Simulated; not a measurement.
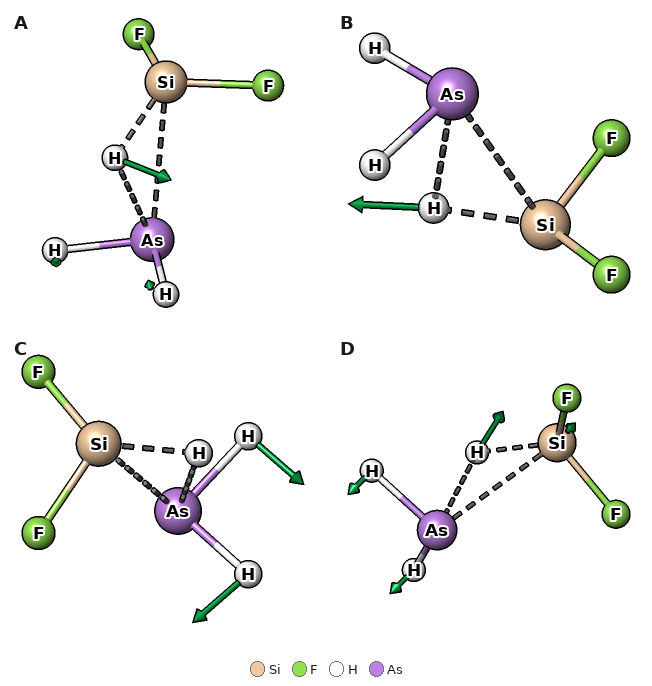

4 normal modes of one molecule or complex, as arrows. Broken sticks mark bonds that form or break. Harmonic vibrations computed with RKS PBE0-D4/def2-TZVP at a stationary point of the same level. It is a saddle point of order 1.

Question: Match the panels to the wavenumbers 101 cm⁻¹, 411 cm⁻¹, 766 cm⁻¹, 2100 cm⁻¹.

Answer: A: 766 cm⁻¹
B: 2100 cm⁻¹
C: 101 cm⁻¹
D: 411 cm⁻¹

Timing: the PBE0-D4/def2-TZVP vibrational analysis behind this (7 atoms in its input) took 80 s (wall time) on 4 threads (processor not recorded). The program was a development build.
